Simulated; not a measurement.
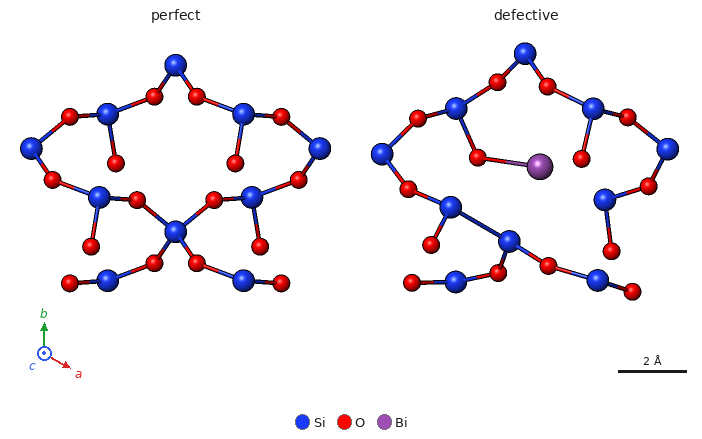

Left: perfect SiO$_{2}$. Right: the same region with a pair of point defects, after relaxing the atoms in a supercell of 72 sites. The picture is a ball-and-stick view of the atoms within 4.6 Å of one point, in a slice 5.0 Å thick across the line of sight, seen along the c axis.

The calculation used DFT, PBEsol, PAW, plane waves. (plane-wave cutoff 420 eV; k-point mesh 1 × 1 × 1; mesh shifted by (0.25, 0.25, 0.25); collinear spin) Fermi-Dirac smearing of 0.01 eV. A uniform background neutralises the charged cell. The axes drawn are those of the host's conventional cell.

Question: What kind of defect was made?

Answer: An oxygen atom is replaced by bismuth and an oxygen atom is taken out (a vacancy), the two sites 2.6 Å apart.

The charge state of the cell is +1.

Question: How does the lattice respond?

Answer: In the host the O atom has 2 Si at 1.62 Å; the Bi atom ends with 3 O at 2.57 to 2.96 Å, 2 Si at 2.59 to 2.61 Å. Around the empty O site the host had 2 Si at 1.62 Å; after relaxation the nearest atoms are 2 Si at 1.39 to 1.61 Å. Of the host's atoms, a silicon atom moves furthest from its site, by 0.77 Å. The Bi atom itself moves 1.25 Å from where it was put. The cell ends without a net magnetic moment.

Limits of the set-up: the cell is charged, on a uniform background, and energies carry no finite-size correction.

Cost: the PBEsol relaxation behind this (71 atoms in its input) took 6.4 min on 7 threads of Arm Neoverse V2. The command was `dft run in.yaml --threads 7 --pin off --max-ram 13300MiB --runs-dir r --events-out ev --progress --plain`. The machine was shared, and the program was a development build.
